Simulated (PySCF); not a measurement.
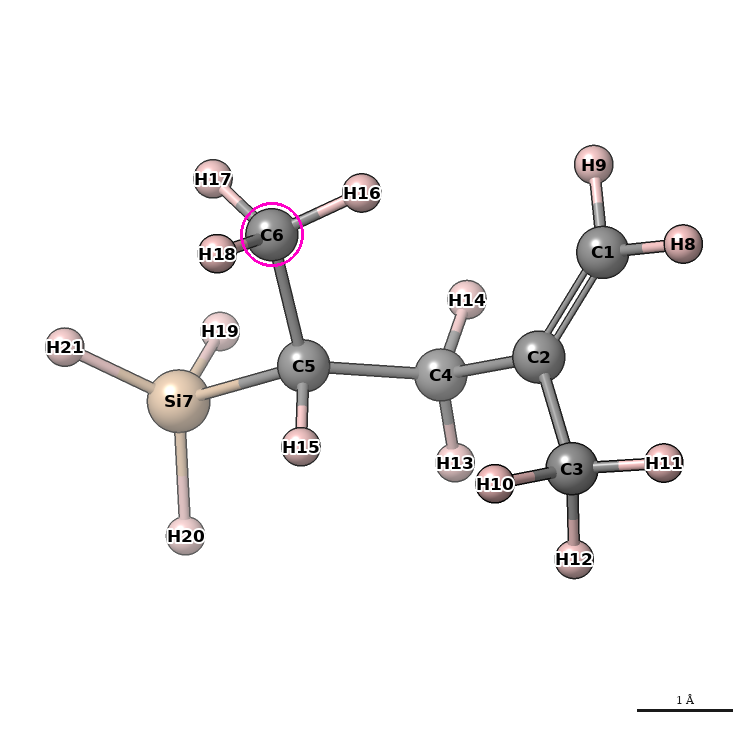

Orthographic view. Distant atoms are faded towards the background colour. Geometry: a frame of a GFN2-xTB molecular-dynamics simulation, not a minimum.

### Which atoms are bonded to the circled atom?

The circled atom is C6; it is bonded to C5, H16, H17, H18.

### Which atom is farthest from the viewer?

H19, 2.6 Å behind the mean position.

### What is the shortest path along bonds from the circled atom to H21?

C6–C5–Si7–H21, 3 bonds; through space the two are 2.94 Å apart.

### Of C6 and H18, which is nearer the viewer?

H18; the bond to C6 points away from the viewer, so it looks shorter than its 1.08 Å.

Time and hardware: the PBE0/pcSseg-1 NMR shielding run behind this (21 atoms in its input) took 82 s of wall time on one thread (processor not recorded).
